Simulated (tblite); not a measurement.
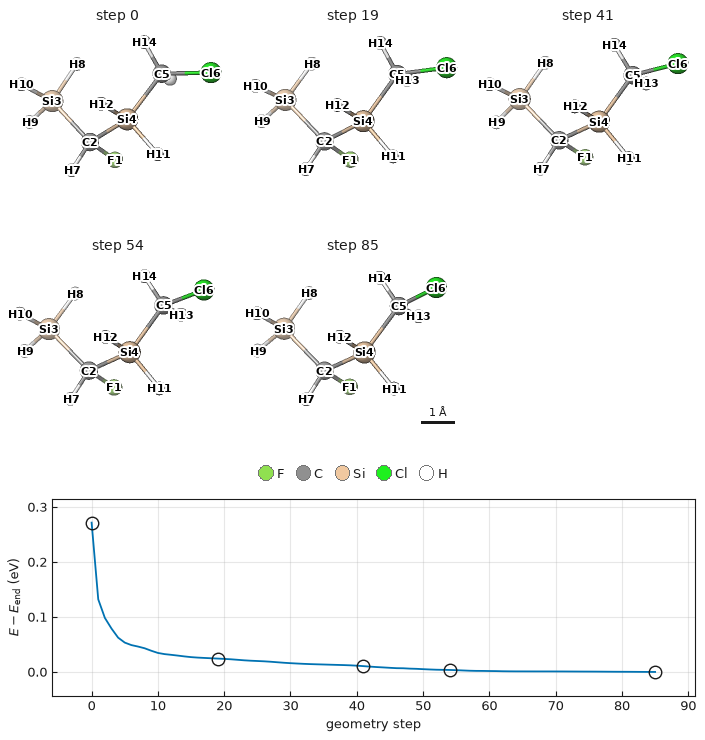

Frames of a relaxation of C2H8ClFSi2, marked on the history of the run. The picture is a ball-and-stick view, seen at a tilt.

Level of theory: tblite 0.8.0, GFN2-xTB geometry optimisation, gas phase. 

Question: Describe the path.

Answer: The energy falls by 0.272 eV in 85 geometry steps. The largest move after the best rigid fit is that of Cl6, 0.60 Å. Largest moves by element: Cl 0.60 Å, H 0.50 Å, Si 0.13 Å, F 0.11 Å, C 0.10 Å. Some distances before and after: C2–Si3 1.840 → 1.921 Å, C2–Si4 1.860 → 1.919 Å, Si4–C5 1.858 → 1.908 Å, C2–H7 1.123 → 1.095 Å. Bond angles that change, for instance: C2–Si4–C5 112.8° → 107.1°, C2–Si3–H10 112.3° → 106.7°, Si3–C2–Si4 113.4° → 118.9°. Among other motions, groups turn about Si4–C5 by about 25°. From step 0 to 19: Cl6 moves most (0.15 Å), energy −0.247 eV. From step 19 to 41: Cl6 moves most (0.21 Å), energy −0.014 eV. From step 41 to 54: Cl6 moves most (0.20 Å), energy −0.007 eV. From step 54 to 85: Cl6 moves most (0.12 Å), energy −0.004 eV.

| step | E − E(0), eV |
| --- | --- |
| 0 | 0.0000 |
| 1 | -0.1395 |
| 2 | -0.1733 |
| 3 | -0.1926 |
| 4 | -0.2092 |
| 5 | -0.2182 |
| 6 | -0.2227 |
| 7 | -0.2254 |
| 8 | -0.2285 |
| 9 | -0.2330 |
| 10 | -0.2370 |
| 14 | -0.2433 |
| 18 | -0.2466 |
| 22 | -0.2494 |
| 26 | -0.2522 |
| 30 | -0.2556 |
| 34 | -0.2577 |
| 38 | -0.2591 |
| 42 | -0.2619 |
| 46 | -0.2647 |
| 49 | -0.2659 |
| 53 | -0.2677 |
| 57 | -0.2693 |
| 61 | -0.2700 |
| 65 | -0.2705 |
| 69 | -0.2706 |
| 73 | -0.2708 |
| 77 | -0.2710 |
| 81 | -0.2713 |
| 85 | -0.2715 |

The GFN2-xTB geometry optimisation behind this (14 atoms in its input) took 0.96 s of wall time on one thread of Arm Neoverse N1, with a peak memory of 0.18 GiB. The host was shared with other jobs, which can slow a run.
